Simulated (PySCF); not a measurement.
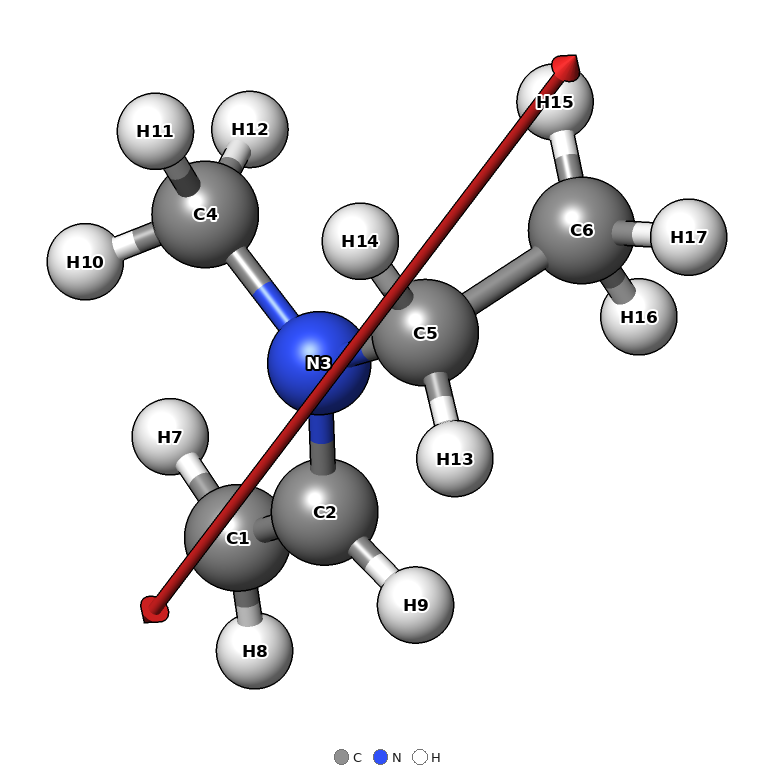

The double arrow shows the direction of the transition dipole to excited singlet state 2 (its length means nothing). Geometry: a distorted geometry made from a computed GFN2-xTB structure, not a minimum. Level of theory: TDDFT ωB97X-D/def2-SVPD, vertical, gas phase, core orbitals frozen in the response (PySCF 2.14.0).

> How is the transition polarised?

Close to the long direction C1···C6.

> Give its energy, strength and character.

5.86 eV (211 nm), oscillator strength 0.37, mainly HOMO → LUMO+1 (weight 0.88); transition dipole 4.10 D.

Timing: the TDDFT wB97X-D/def2-SVPD run behind this (17 atoms in its input) took 30 s (wall time) on one thread of Arm Neoverse V2, with a peak memory of 0.88 GiB. The host was shared with other jobs, which can slow a run.
